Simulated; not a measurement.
Run report: C$_{2}$H$_{10}$FNSi, molecular dynamics (part 1 of 4)

System: C$_{2}$H$_{10}$FNSi.
Method: RKS PBE-D4/def2-SVP.

It belongs to a series of runs on one base structure; here: dynamics from the highest image of the converged band.

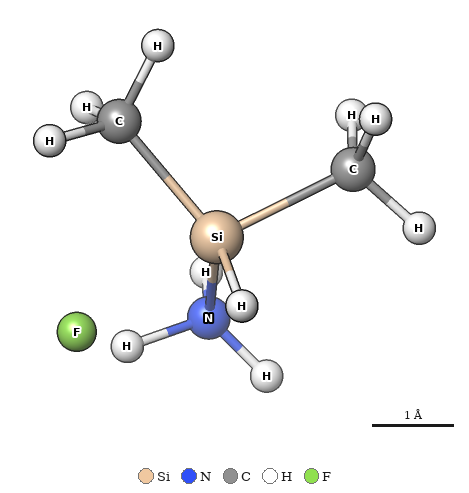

The input geometry (ball-and-stick view, seen at a tilt).

**The input**
```yaml
crystal:
  periodic: [false, false, false]
  atoms:
    - { symbol: Si, position_ang: [0.422894, 0.329731, 0.131665] }
    - { symbol: "N", position_ang: [0.688563, -1.577531, 0.087523] }
    - { symbol: C, position_ang: [-0.104949, 0.550623, -1.702383] }
    - { symbol: C, position_ang: [-1.113611, 0.832874, 1.103105] }
    - { symbol: H, position_ang: [1.709322, 1.102544, 0.171512] }
    - { symbol: H, position_ang: [0.971245, -1.404642, 1.208845] }
    - { symbol: F, position_ang: [1.092707, -0.388812, 1.990919] }
    - { symbol: H, position_ang: [1.452028, -1.896471, -0.522036] }
    - { symbol: H, position_ang: [-0.152997, -2.12918, -0.122133] }
    - { symbol: H, position_ang: [-0.280548, 1.628007, -1.912717] }
    - { symbol: H, position_ang: [-1.048616, 0.015796, -1.947341] }
    - { symbol: H, position_ang: [0.673219, 0.208269, -2.418376] }
    - { symbol: H, position_ang: [-1.738185, 1.563909, 0.551193] }
    - { symbol: H, position_ang: [-0.833969, 1.23312, 2.094926] }
    - { symbol: H, position_ang: [-1.737303, -0.068239, 1.285399] }
basis:
  gaussian: { orbitals: def2-SVP }
hamiltonian:
  xc: pbe
  dispersion: d4
md:
  timestep: 0.5
  n_steps: 200
  ensemble: nve
  temperature: 100.0
  initial_velocities: maxwell_boltzmann
  seed: 9851
```

Launch command:
```bash
dft run input.yaml --threads 4 --pin off --max-ram 5120MiB --backend cpu --events-out ev --progress --plain --runs-dir out
```

**Output**
```
Engine: dft, aarch64-unknown-linux-gnu
Functional definition: PBE
  parameter kappa = 0.804
  parameter beta = 0.06672455060314922
  exchange = pbe_x(kappa = kappa, mu = beta*pi^2/3)
  correlation = pbe_c(beta = beta)
1412 factors; their error is unknown
mean field evaluation 1: about -14286.2122 eV, gradient 8.8e1 eV
mean field evaluation 2: about -14262.8476 eV, gradient 1.3e2 eV
mean field evaluation 4: about -14303.3805 eV, gradient 7.1e0 eV
mean field evaluation 8: about -14303.4969 eV, gradient 2.8e-1 eV
mean field evaluation 16: about -14303.4201 eV, gradient 3.4e-4 eV
mean field -14303.42011092 eV, -525.6409938698 hartree, gradient 1.2e-5 eV, S^2 0.000000; 0 other end points of the search recorded, 0 dependent functions left out
the calculation of the forces begins
reference -14303.42014741 eV, -525.6409952109 hartree; 26, 26 occupied and 98, 98 virtual orbitals, 1412 factors
md step     0: t =     0.00 fs  T =   100.0 K  F+E_penalty+E_count = -14303.71323192 eV  E_kin = 0.168038 eV  conserved = -14303.54519392 eV  (29 SCF iters)
these checks for a lower state are left out or cut short: starts, cluster_reference, orbital_swaps, neighbouring_geometries, increment
1412 factors; their error is unknown
mean field -14303.41546008 eV, -525.6408229548 hartree, gradient 1.1e-5 eV, S^2 0.000000; 0 other end points of the search recorded, 0 dependent functions left out
the calculation of the forces begins
reference -14303.41549666 eV, -525.6408242991 hartree; 26, 26 occupied and 98, 98 virtual orbitals, 1412 factors
md step     1: t =     0.50 fs  T =    97.2 K  F+E_penalty+E_count = -14303.70850662 eV  E_kin = 0.163405 eV  conserved = -14303.54510183 eV  (32 SCF iters)
[... from here on the SCF iterations and repeated set-up lines of each step are left out, up to the last step ...]
md step     2: t =     1.00 fs  T =    89.8 K  F+E_penalty+E_count = -14303.69574001 eV  E_kin = 0.150854 eV  conserved = -14303.54488595 eV  (32 SCF iters)
md step     3: t =     1.50 fs  T =    79.5 K  F+E_penalty+E_count = -14303.67828543 eV  E_kin = 0.133666 eV  conserved = -14303.54461895 eV  (31 SCF iters)
md step     4: t =     2.00 fs  T =    69.0 K  F+E_penalty+E_count = -14303.66031754 eV  E_kin = 0.115936 eV  conserved = -14303.54438147 eV  (32 SCF iters)
md step     5: t =     2.50 fs  T =    60.3 K  F+E_penalty+E_count = -14303.64556539 eV  E_kin = 0.101328 eV  conserved = -14303.54423751 eV  (31 SCF iters)
md step     6: t =     3.00 fs  T =    54.8 K  F+E_penalty+E_count = -14303.63629532 eV  E_kin = 0.092075 eV  conserved = -14303.54421993 eV  (32 SCF iters)
md step     7: t =     3.50 fs  T =    52.6 K  F+E_penalty+E_count = -14303.63278907 eV  E_kin = 0.088466 eV  conserved = -14303.54432280 eV  (32 SCF iters)
md step     8: t =     4.00 fs  T =    52.9 K  F+E_penalty+E_count = -14303.63343845 eV  E_kin = 0.088935 eV  conserved = -14303.54450318 eV  (32 SCF iters)
md step     9: t =     4.50 fs  T =    54.0 K  F+E_penalty+E_count = -14303.63543139 eV  E_kin = 0.090740 eV  conserved = -14303.54469158 eV  (32 SCF iters)
md step    10: t =     5.00 fs  T =    54.2 K  F+E_penalty+E_count = -14303.63585245 eV  E_kin = 0.091040 eV  conserved = -14303.54481200 eV  (32 SCF iters)
md step    11: t =     5.50 fs  T =    52.4 K  F+E_penalty+E_count = -14303.63286871 eV  E_kin = 0.088059 eV  conserved = -14303.54480991 eV  (32 SCF iters)
md step    12: t =     6.00 fs  T =    48.7 K  F+E_penalty+E_count = -14303.62656128 eV  E_kin = 0.081882 eV  conserved = -14303.54467967 eV  (32 SCF iters)
md step    13: t =     6.50 fs  T =    44.3 K  F+E_penalty+E_count = -14303.61898614 eV  E_kin = 0.074509 eV  conserved = -14303.54447682 eV  (31 SCF iters)
md step    14: t =     7.00 fs  T =    41.1 K  F+E_penalty+E_count = -14303.61329726 eV  E_kin = 0.068998 eV  conserved = -14303.54429962 eV  (32 SCF iters)
md step    15: t =     7.50 fs  T =    40.5 K  F+E_penalty+E_count = -14303.61223317 eV  E_kin = 0.067993 eV  conserved = -14303.54424012 eV  (31 SCF iters)
md step    16: t =     8.00 fs  T =    43.1 K  F+E_penalty+E_count = -14303.61670899 eV  E_kin = 0.072375 eV  conserved = -14303.54433424 eV  (32 SCF iters)
md step    17: t =     8.50 fs  T =    48.1 K  F+E_penalty+E_count = -14303.62528318 eV  E_kin = 0.080744 eV  conserved = -14303.54453903 eV  (31 SCF iters)
md step    18: t =     9.00 fs  T =    53.6 K  F+E_penalty+E_count = -14303.63479536 eV  E_kin = 0.090033 eV  conserved = -14303.54476271 eV  (30 SCF iters)
md step    19: t =     9.50 fs  T =    57.6 K  F+E_penalty+E_count = -14303.64176332 eV  E_kin = 0.096848 eV  conserved = -14303.54491573 eV  (31 SCF iters)
md step    20: t =    10.00 fs  T =    58.8 K  F+E_penalty+E_count = -14303.64377627 eV  E_kin = 0.098827 eV  conserved = -14303.54494907 eV  (31 SCF iters)
md step    21: t =    10.50 fs  T =    56.8 K  F+E_penalty+E_count = -14303.64028109 eV  E_kin = 0.095417 eV  conserved = -14303.54486420 eV  (32 SCF iters)
md step    22: t =    11.00 fs  T =    52.3 K  F+E_penalty+E_count = -14303.63258969 eV  E_kin = 0.087890 eV  conserved = -14303.54469945 eV  (32 SCF iters)
md step    23: t =    11.50 fs  T =    46.9 K  F+E_penalty+E_count = -14303.62329166 eV  E_kin = 0.078781 eV  conserved = -14303.54451031 eV  (32 SCF iters)
md step    24: t =    12.00 fs  T =    42.3 K  F+E_penalty+E_count = -14303.61537687 eV  E_kin = 0.071024 eV  conserved = -14303.54435289 eV  (31 SCF iters)
md step    25: t =    12.50 fs  T =    39.9 K  F+E_penalty+E_count = -14303.61133553 eV  E_kin = 0.067063 eV  conserved = -14303.54427258 eV  (32 SCF iters)
md step    26: t =    13.00 fs  T =    40.5 K  F+E_penalty+E_count = -14303.61243264 eV  E_kin = 0.068138 eV  conserved = -14303.54429445 eV  (32 SCF iters)
md step    27: t =    13.50 fs  T =    44.0 K  F+E_penalty+E_count = -14303.61831754 eV  E_kin = 0.073903 eV  conserved = -14303.54441491 eV  (32 SCF iters)
md step    28: t =    14.00 fs  T =    49.1 K  F+E_penalty+E_count = -14303.62710156 eV  E_kin = 0.082505 eV  conserved = -14303.54459657 eV  (31 SCF iters)
md step    29: t =    14.50 fs  T =    54.3 K  F+E_penalty+E_count = -14303.63596210 eV  E_kin = 0.091187 eV  conserved = -14303.54477488 eV  (32 SCF iters)
md step    30: t =    15.00 fs  T =    57.9 K  F+E_penalty+E_count = -14303.64215633 eV  E_kin = 0.097277 eV  conserved = -14303.54487967 eV  (32 SCF iters)
md step    31: t =    15.50 fs  T =    59.1 K  F+E_penalty+E_count = -14303.64409925 eV  E_kin = 0.099232 eV  conserved = -14303.54486714 eV  (32 SCF iters)
md step    32: t =    16.00 fs  T =    57.9 K  F+E_penalty+E_count = -14303.64200889 eV  E_kin = 0.097260 eV  conserved = -14303.54474871 eV  (32 SCF iters)
md step    33: t =    16.50 fs  T =    55.4 K  F+E_penalty+E_count = -14303.63771229 eV  E_kin = 0.093121 eV  conserved = -14303.54459128 eV  (32 SCF iters)
md step    34: t =    17.00 fs  T =    53.1 K  F+E_penalty+E_count = -14303.63362556 eV  E_kin = 0.089146 eV  conserved = -14303.54447969 eV  (31 SCF iters)
md step    35: t =    17.50 fs  T =    51.8 K  F+E_penalty+E_count = -14303.63145927 eV  E_kin = 0.086992 eV  conserved = -14303.54446684 eV  (32 SCF iters)
md step    36: t =    18.00 fs  T =    51.7 K  F+E_penalty+E_count = -14303.63142080 eV  E_kin = 0.086879 eV  conserved = -14303.54454143 eV  (32 SCF iters)
md step    37: t =    18.50 fs  T =    52.2 K  F+E_penalty+E_count = -14303.63237445 eV  E_kin = 0.087732 eV  conserved = -14303.54464224 eV  (30 SCF iters)
md step    38: t =    19.00 fs  T =    52.4 K  F+E_penalty+E_count = -14303.63275522 eV  E_kin = 0.088052 eV  conserved = -14303.54470288 eV  (32 SCF iters)
md step    39: t =    19.50 fs  T =    51.7 K  F+E_penalty+E_count = -14303.63158265 eV  E_kin = 0.086892 eV  conserved = -14303.54469033 eV  (32 SCF iters)
md step    40: t =    20.00 fs  T =    50.2 K  F+E_penalty+E_count = -14303.62898968 eV  E_kin = 0.084375 eV  conserved = -14303.54461472 eV  (32 SCF iters)
md step    41: t =    20.50 fs  T =    48.5 K  F+E_penalty+E_count = -14303.62609581 eV  E_kin = 0.081582 eV  conserved = -14303.54451426 eV  (32 SCF iters)
md step    42: t =    21.00 fs  T =    47.6 K  F+E_penalty+E_count = -14303.62443459 eV  E_kin = 0.080002 eV  conserved = -14303.54443228 eV  (32 SCF iters)
md step    43: t =    21.50 fs  T =    48.1 K  F+E_penalty+E_count = -14303.62528038 eV  E_kin = 0.080881 eV  conserved = -14303.54439983 eV  (32 SCF iters)
md step    44: t =    22.00 fs  T =    50.4 K  F+E_penalty+E_count = -14303.62914477 eV  E_kin = 0.084715 eV  conserved = -14303.54443000 eV  (32 SCF iters)
md step    45: t =    22.50 fs  T =    54.2 K  F+E_penalty+E_count = -14303.63555795 eV  E_kin = 0.091040 eV  conserved = -14303.54451773 eV  (32 SCF iters)
md step    46: t =    23.00 fs  T =    58.6 K  F+E_penalty+E_count = -14303.64314102 eV  E_kin = 0.098498 eV  conserved = -14303.54464265 eV  (32 SCF iters)
md step    47: t =    23.50 fs  T =    62.6 K  F+E_penalty+E_count = -14303.64992591 eV  E_kin = 0.105151 eV  conserved = -14303.54477479 eV  (32 SCF iters)
md step    48: t =    24.00 fs  T =    64.9 K  F+E_penalty+E_count = -14303.65385690 eV  E_kin = 0.108982 eV  conserved = -14303.54487517 eV  (32 SCF iters)
md step    49: t =    24.50 fs  T =    64.6 K  F+E_penalty+E_count = -14303.65340819 eV  E_kin = 0.108502 eV  conserved = -14303.54490628 eV  (32 SCF iters)
md step    50: t =    25.00 fs  T =    61.5 K  F+E_penalty+E_count = -14303.64816540 eV  E_kin = 0.103319 eV  conserved = -14303.54484648 eV  (31 SCF iters)
md step    51: t =    25.50 fs  T =    56.2 K  F+E_penalty+E_count = -14303.63913858 eV  E_kin = 0.094431 eV  conserved = -14303.54470725 eV  (31 SCF iters)
md step    52: t =    26.00 fs  T =    50.0 K  F+E_penalty+E_count = -14303.62855176 eV  E_kin = 0.084012 eV  conserved = -14303.54453958 eV  (31 SCF iters)
md step    53: t =    26.50 fs  T =    44.4 K  F+E_penalty+E_count = -14303.61903396 eV  E_kin = 0.074617 eV  conserved = -14303.54441681 eV  (32 SCF iters)
md step    54: t =    27.00 fs  T =    40.5 K  F+E_penalty+E_count = -14303.61249910 eV  E_kin = 0.068106 eV  conserved = -14303.54439357 eV  (32 SCF iters)
md step    55: t =    27.50 fs  T =    38.6 K  F+E_penalty+E_count = -14303.60932003 eV  E_kin = 0.064849 eV  conserved = -14303.54447057 eV  (31 SCF iters)
md step    56: t =    28.00 fs  T =    37.9 K  F+E_penalty+E_count = -14303.60832080 eV  E_kin = 0.063728 eV  conserved = -14303.54459257 eV  (30 SCF iters)
md step    57: t =    28.50 fs  T =    37.4 K  F+E_penalty+E_count = -14303.60761270 eV  E_kin = 0.062929 eV  conserved = -14303.54468376 eV  (32 SCF iters)
md step    58: t =    29.00 fs  T =    36.3 K  F+E_penalty+E_count = -14303.60574965 eV  E_kin = 0.061056 eV  conserved = -14303.54469323 eV  (32 SCF iters)
md step    59: t =    29.50 fs  T =    34.5 K  F+E_penalty+E_count = -14303.60252476 eV  E_kin = 0.057907 eV  conserved = -14303.54461808 eV  (32 SCF iters)
md step    60: t =    30.00 fs  T =    32.5 K  F+E_penalty+E_count = -14303.59903972 eV  E_kin = 0.054543 eV  conserved = -14303.54449684 eV  (32 SCF iters)
md step    61: t =    30.50 fs  T =    31.4 K  F+E_penalty+E_count = -14303.59713077 eV  E_kin = 0.052746 eV  conserved = -14303.54438474 eV  (32 SCF iters)
md step    62: t =    31.00 fs  T =    32.2 K  F+E_penalty+E_count = -14303.59851530 eV  E_kin = 0.054186 eV  conserved = -14303.54432920 eV  (32 SCF iters)
md step    63: t =    31.50 fs  T =    35.5 K  F+E_penalty+E_count = -14303.60403987 eV  E_kin = 0.059684 eV  conserved = -14303.54435587 eV  (32 SCF iters)
md step    64: t =    32.00 fs  T =    40.9 K  F+E_penalty+E_count = -14303.61326654 eV  E_kin = 0.068805 eV  conserved = -14303.54446204 eV  (32 SCF iters)
md step    65: t =    32.50 fs  T =    47.5 K  F+E_penalty+E_count = -14303.62448927 eV  E_kin = 0.079866 eV  conserved = -14303.54462297 eV  (32 SCF iters)
md step    66: t =    33.00 fs  T =    53.8 K  F+E_penalty+E_count = -14303.63513680 eV  E_kin = 0.090342 eV  conserved = -14303.54479440 eV  (32 SCF iters)
md step    67: t =    33.50 fs  T =    58.1 K  F+E_penalty+E_count = -14303.64247821 eV  E_kin = 0.097555 eV  conserved = -14303.54492348 eV  (32 SCF iters)
md step    68: t =    34.00 fs  T =    59.2 K  F+E_penalty+E_count = -14303.64446766 eV  E_kin = 0.099506 eV  conserved = -14303.54496159 eV  (32 SCF iters)
md step    69: t =    34.50 fs  T =    56.9 K  F+E_penalty+E_count = -14303.64050700 eV  E_kin = 0.095624 eV  conserved = -14303.54488250 eV  (32 SCF iters)
md step    70: t =    35.00 fs  T =    51.9 K  F+E_penalty+E_count = -14303.63183914 eV  E_kin = 0.087139 eV  conserved = -14303.54469996 eV  (31 SCF iters)
md step    71: t =    35.50 fs  T =    45.7 K  F+E_penalty+E_count = -14303.62130892 eV  E_kin = 0.076835 eV  conserved = -14303.54447398 eV  (32 SCF iters)
md step    72: t =    36.00 fs  T =    40.5 K  F+E_penalty+E_count = -14303.61241580 eV  E_kin = 0.068122 eV  conserved = -14303.54429364 eV  (32 SCF iters)
md step    73: t =    36.50 fs  T =    37.9 K  F+E_penalty+E_count = -14303.60793807 eV  E_kin = 0.063701 eV  conserved = -14303.54423699 eV  (31 SCF iters)
md step    74: t =    37.00 fs  T =    38.3 K  F+E_penalty+E_count = -14303.60874175 eV  E_kin = 0.064413 eV  conserved = -14303.54432848 eV  (31 SCF iters)
md step    75: t =    37.50 fs  T =    41.0 K  F+E_penalty+E_count = -14303.61341234 eV  E_kin = 0.068890 eV  conserved = -14303.54452263 eV  (30 SCF iters)
md step    76: t =    38.00 fs  T =    44.2 K  F+E_penalty+E_count = -14303.61894494 eV  E_kin = 0.074216 eV  conserved = -14303.54472858 eV  (32 SCF iters)
md step    77: t =    38.50 fs  T =    46.0 K  F+E_penalty+E_count = -14303.62213096 eV  E_kin = 0.077274 eV  conserved = -14303.54485688 eV  (32 SCF iters)
md step    78: t =    39.00 fs  T =    45.3 K  F+E_penalty+E_count = -14303.62093365 eV  E_kin = 0.076072 eV  conserved = -14303.54486160 eV  (32 SCF iters)
md step    79: t =    39.50 fs  T =    41.9 K  F+E_penalty+E_count = -14303.61523431 eV  E_kin = 0.070485 eV  conserved = -14303.54474907 eV  (32 SCF iters)
md step    80: t =    40.00 fs  T =    37.0 K  F+E_penalty+E_count = -14303.60675361 eV  E_kin = 0.062186 eV  conserved = -14303.54456720 eV  (32 SCF iters)
md step    81: t =    40.50 fs  T =    32.1 K  F+E_penalty+E_count = -14303.59831869 eV  E_kin = 0.053937 eV  conserved = -14303.54438123 eV  (32 SCF iters)
md step    82: t =    41.00 fs  T =    28.9 K  F+E_penalty+E_count = -14303.59284178 eV  E_kin = 0.048590 eV  conserved = -14303.54425139 eV  (31 SCF iters)
md step    83: t =    41.50 fs  T =    28.7 K  F+E_penalty+E_count = -14303.59236447 eV  E_kin = 0.048147 eV  conserved = -14303.54421756 eV  (32 SCF iters)
md step    84: t =    42.00 fs  T =    31.6 K  F+E_penalty+E_count = -14303.59742007 eV  E_kin = 0.053129 eV  conserved = -14303.54429114 eV  (31 SCF iters)
md step    85: t =    42.50 fs  T =    37.1 K  F+E_penalty+E_count = -14303.60685376 eV  E_kin = 0.062402 eV  conserved = -14303.54445222 eV  (32 SCF iters)
md step    86: t =    43.00 fs  T =    43.7 K  F+E_penalty+E_count = -14303.61814383 eV  E_kin = 0.073491 eV  conserved = -14303.54465307 eV  (31 SCF iters)
md step    87: t =    43.50 fs  T =    49.6 K  F+E_penalty+E_count = -14303.62816700 eV  E_kin = 0.083339 eV  conserved = -14303.54482819 eV  (32 SCF iters)
md step    88: t =    44.00 fs  T =    53.2 K  F+E_penalty+E_count = -14303.63423223 eV  E_kin = 0.089319 eV  conserved = -14303.54491358 eV  (32 SCF iters)
md step    89: t =    44.50 fs  T =    53.7 K  F+E_penalty+E_count = -14303.63507025 eV  E_kin = 0.090197 eV  conserved = -14303.54487295 eV  (32 SCF iters)
md step    90: t =    45.00 fs  T =    51.6 K  F+E_penalty+E_count = -14303.63137622 eV  E_kin = 0.086657 eV  conserved = -14303.54471937 eV  (32 SCF iters)
md step    91: t =    45.50 fs  T =    48.2 K  F+E_penalty+E_count = -14303.62558039 eV  E_kin = 0.081062 eV  conserved = -14303.54451812 eV  (32 SCF iters)
md step    92: t =    46.00 fs  T =    45.5 K  F+E_penalty+E_count = -14303.62082645 eV  E_kin = 0.076466 eV  conserved = -14303.54436003 eV  (32 SCF iters)
md step    93: t =    46.50 fs  T =    44.8 K  F+E_penalty+E_count = -14303.61957872 eV  E_kin = 0.075265 eV  conserved = -14303.54431417 eV  (32 SCF iters)
md step    94: t =    47.00 fs  T =    46.5 K  F+E_penalty+E_count = -14303.62256370 eV  E_kin = 0.078171 eV  conserved = -14303.54439225 eV  (30 SCF iters)
md step    95: t =    47.50 fs  T =    50.0 K  F+E_penalty+E_count = -14303.62859212 eV  E_kin = 0.084048 eV  conserved = -14303.54454415 eV  (32 SCF iters)
md step    96: t =    48.00 fs  T =    53.9 K  F+E_penalty+E_count = -14303.63529995 eV  E_kin = 0.090606 eV  conserved = -14303.54469414 eV  (32 SCF iters)
md step    97: t =    48.50 fs  T =    56.9 K  F+E_penalty+E_count = -14303.64031578 eV  E_kin = 0.095536 eV  conserved = -14303.54477958 eV  (32 SCF iters)
md step    98: t =    49.00 fs  T =    58.0 K  F+E_penalty+E_count = -14303.64224398 eV  E_kin = 0.097468 eV  conserved = -14303.54477565 eV  (31 SCF iters)
md step    99: t =    49.50 fs  T =    57.4 K  F+E_penalty+E_count = -14303.64107684 eV  E_kin = 0.096381 eV  conserved = -14303.54469603 eV  (32 SCF iters)
md step   100: t =    50.00 fs  T =    55.6 K  F+E_penalty+E_count = -14303.63800528 eV  E_kin = 0.093427 eV  conserved = -14303.54457860 eV  (32 SCF iters)
md step   101: t =    50.50 fs  T =    53.8 K  F+E_penalty+E_count = -14303.63483469 eV  E_kin = 0.090366 eV  conserved = -14303.54446857 eV  (32 SCF iters)
md step   102: t =    51.00 fs  T =    52.9 K  F+E_penalty+E_count = -14303.63327420 eV  E_kin = 0.088870 eV  conserved = -14303.54440389 eV  (32 SCF iters)
md step   103: t =    51.50 fs  T =    53.5 K  F+E_penalty+E_count = -14303.63432962 eV  E_kin = 0.089923 eV  conserved = -14303.54440634 eV  (32 SCF iters)
md step   104: t =    52.00 fs  T =    55.6 K  F+E_penalty+E_count = -14303.63795463 eV  E_kin = 0.093478 eV  conserved = -14303.54447632 eV  (32 SCF iters)
md step   105: t =    52.50 fs  T =    58.6 K  F+E_penalty+E_count = -14303.64304832 eV  E_kin = 0.098457 eV  conserved = -14303.54459135 eV  (32 SCF iters)
md step   106: t =    53.00 fs  T =    61.4 K  F+E_penalty+E_count = -14303.64781630 eV  E_kin = 0.103106 eV  conserved = -14303.54471044 eV  (32 SCF iters)
```

Cost: the PBE-D4/def2-SVP dynamics run behind this (15 atoms in its input) took 7.5 min on 4 threads of Arm Neoverse N1, with a peak memory of 0.17 GiB. The host was shared with other jobs. The program was a development build.
